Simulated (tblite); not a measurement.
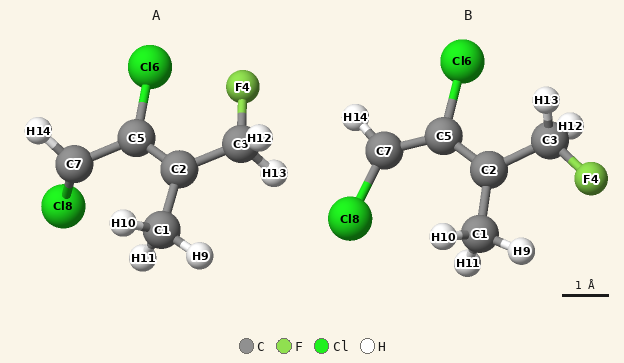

Two geometries of C$_{5}$H$_{6}$Cl$_{2}$F (multiplicity 2), drawn at one scale. One is the start of a relaxation, the other its converged end. The picture is a ball-and-stick view, seen at a tilt.

Level of theory: tblite, GFN2-xTB geometry optimisation, gas phase. 

Which geometry has the lower energy?

Answer. Structure B is the relaxed one. Over 220 geometry steps the energy falls by 162.7 kJ/mol. The atom that moves furthest after the best rigid fit is F4 (2.51 Å). By element the largest moves are F 2.51 Å, H 2.24 Å, Cl 1.59 Å, C 0.45 Å. Near-neighbour distances that change, for instance: F4–Cl6 2.225 → 4.256 Å, C5–C7 1.478 → 1.378 Å, C7–Cl8 1.780 → 1.698 Å, C2–C5 1.321 → 1.382 Å. Bond angles that change, for instance: C5–C7–Cl8 111.3° → 125.3°, C2–C5–C7 118.5° → 131.3°, Cl6–C5–C7 119.0° → 111.9°.

Time and hardware: the GFN2-xTB geometry optimisation behind this (14 atoms in its input) took 1.4 s on one thread of Arm Neoverse V2, with a peak memory of 0.18 GiB. The host was shared, so the time is rough.
